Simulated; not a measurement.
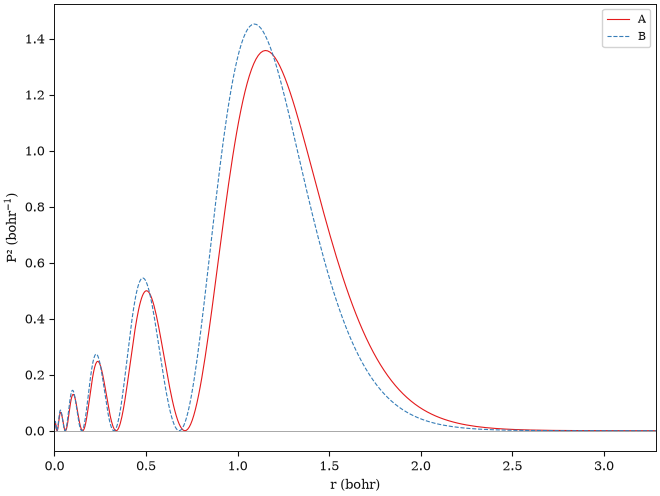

Two nuclei with the same 80 electrons, [Xe] 4f14 5d10 6s2, were computed: Am¹⁵⁺; Bk¹⁷⁺. Method: scalar-relativistic Kohn-Sham, LB94 model potential, spin-unpolarised, spherical densities, finite nucleus; computed with the in-house radial solver.

The plot shows P² of the 6s orbital in both runs (large components where relativistic).

Q: Assign A and B.

Answer: A is Am¹⁵⁺ (⟨r⟩ = 1.17 bohr, eigenvalue −295.2 eV); B is Bk¹⁷⁺ (⟨r⟩ = 1.10 bohr, eigenvalue −351.3 eV). The larger nuclear charge pulls the orbital in.

Run times: of two timed runs behind this, the shorter needed 4.2 s of wall time and the longer 4.4 s, on one thread (processor not recorded).
